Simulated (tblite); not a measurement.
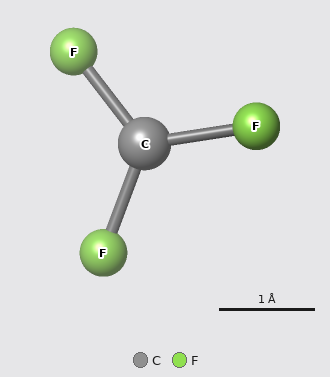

**Figure 1.** The structure (ball-and-stick view, seen at a tilt). Bond lengths as drawn: C–F 1.24 Å.

## CF$_{3}$ (charge +1): frequency calculation

System: CF$_{3}$, charge +1, SMILES FC(F)=[F+].
Method: GFN2-xTB harmonic vibrations, gas phase (tblite 0.8.0).

The input
```
{"job": {"kind": "ir", "xc": "GFN2-xTB", "basis": "xTB"}, "charge": 1, "multiplicity": 1}
C     -0.105547    -1.379970     0.546136
F      0.313180    -1.081694     1.671519
F     -1.275409    -1.124271     0.234349
F      0.644584    -1.933914    -0.267138
```

The first line tells a small driver script what to run in tblite; the rest is the geometry in Å.

Run as:
```bash
OMP_NUM_THREADS=1 python <driver script> task.json out
```

Log
```
mode    cm-1     km/mol
  1     495.2     28.78
  2     495.6     28.78
  3     623.6     90.48
  4     997.8      0.00
  5    1563.6    490.39
  6    1564.5    490.65
ZPE 34.334  H(298)-E 45.949  G(298)-E -29.501 kJ/mol  S 253.06 J/(mol K)
```

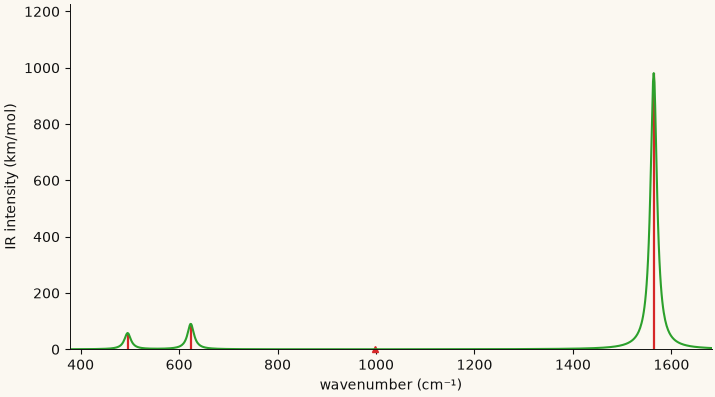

**Figure 2.** Harmonic infrared spectrum, unscaled: sticks (degenerate modes added up, dark ones marked on the axis) with a Lorentzian envelope of 16 cm⁻¹ full width, scaled to the tallest stick. 6 modes from 495 to 1564 cm⁻¹, none imaginary. The strongest line is at 1564 cm⁻¹ (981 km/mol). All modes, in cm⁻¹ (km/mol): 495 (29), 496 (29), 624 (90), 998 (0.0), 1564 (490), 1564 (491).

Summary

| quantity | value |
| --- | --- |
| outcome | converged |
| total energy | −427.5148 eV |
| zero-point energy | 8.2060 kcal/mol |
| hardware | 1 CPU thread, shared host |
| peak memory | 0.86 GiB |

The GFN2-xTB harmonic vibrations run behind this (4 atoms in its input) took 0.07 s of wall time on one thread of Arm Neoverse V1. The machine was shared with other jobs.
